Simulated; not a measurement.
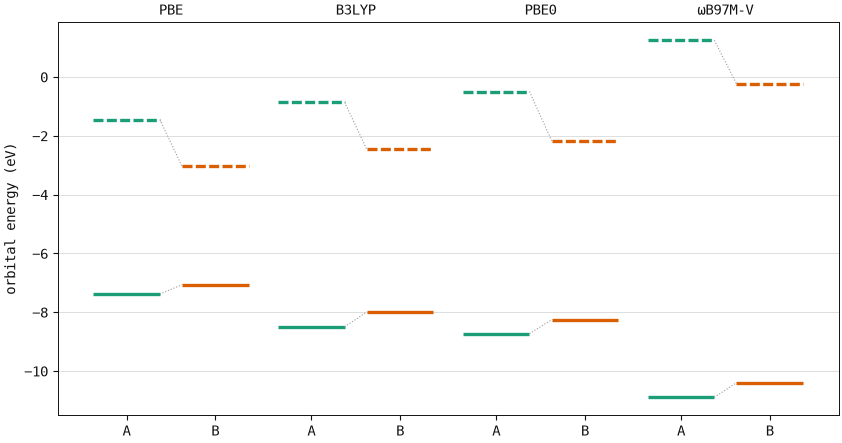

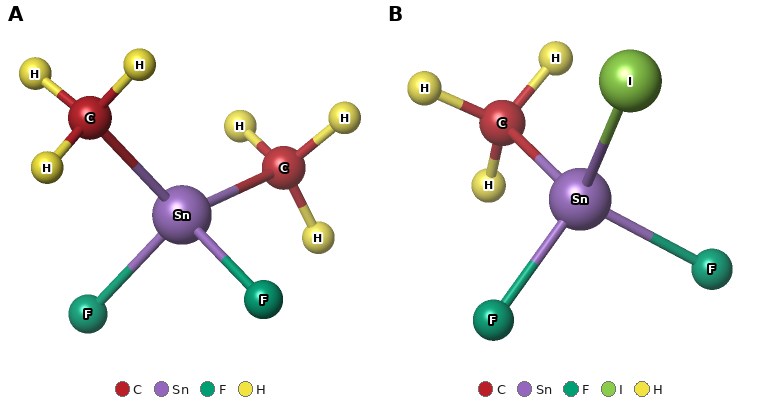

One change: A, C₂H₆F₂Sn (SMILES [CH3][Sn]([CH3])([F])[F]), becomes B, CH₃F₂ISn (SMILES [CH3][Sn]([F])([F])[I]). CH₃ on Sn is replaced by I. HOMO (solid) and LUMO (dashed) computed in def2-TZVPP at PBE0-D4/def2-TZVP geometries, both minima by their frequencies, gas phase. Empty levels above zero depend strongly on the basis.

### What does the change do to HOMO and LUMO?

PBE: the HOMO rises by 0.31 eV, the LUMO falls by 1.58 eV, and the separation goes from 5.93 to 4.03 eV. B3LYP: the HOMO rises by 0.50 eV, the LUMO falls by 1.61 eV, and the separation goes from 7.63 to 5.53 eV. PBE0: the HOMO rises by 0.47 eV, the LUMO falls by 1.67 eV, and the separation goes from 8.23 to 6.09 eV. ωB97M-V: the HOMO rises by 0.50 eV, the LUMO falls by 1.48 eV, and the separation goes from 12.14 to 10.16 eV.

### Do the functionals agree on the effect?

They agree on the direction for both levels; the HOMO shift lies between 0.31 and 0.50 eV and the LUMO shift between −1.67 and −1.48 eV, while the separations themselves differ by up to 6.2 eV between functionals.

Caveats: core potentials past krypton; spin-orbit coupling is left out, and with Sn and I it can shift these values.
